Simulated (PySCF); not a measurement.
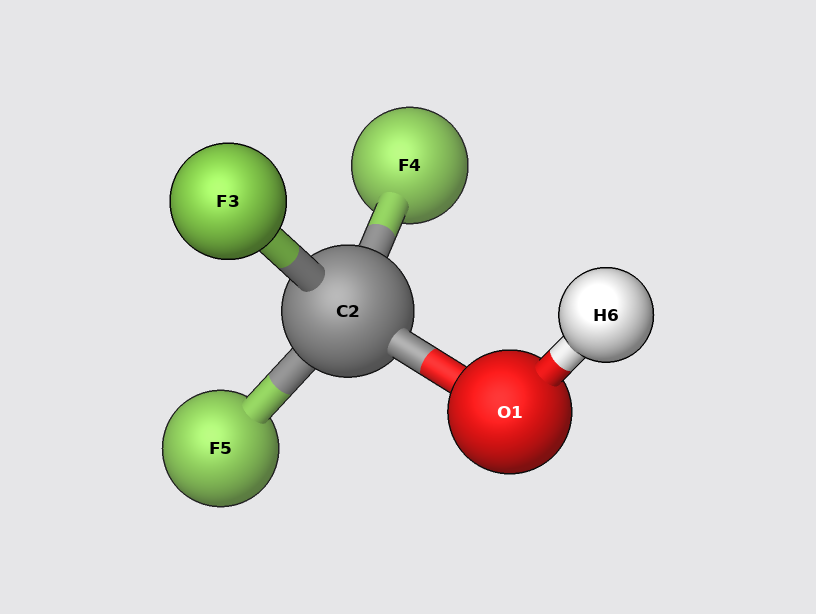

The geometry was computed by an optimisation with GFN2-xTB. No frequency run is at hand to confirm it as a minimum. Level of theory: delta-SCF UKS SCAN, pcX-2 on the ionised atom, pcseg-1 elsewhere, spin-free X2C (PySCF 2.14.0).

Give the core-electron binding energies (to vacuum) of O1 1s, C2 1s, F3 1s.

```csv
atom,level,binding energy (eV)
O1,1s,541.5
C2,1s,300.4
F3,1s,694.3
```

The PySCF run behind this (6 atoms in its input) took 7.6 s of wall time on one thread (processor not recorded).
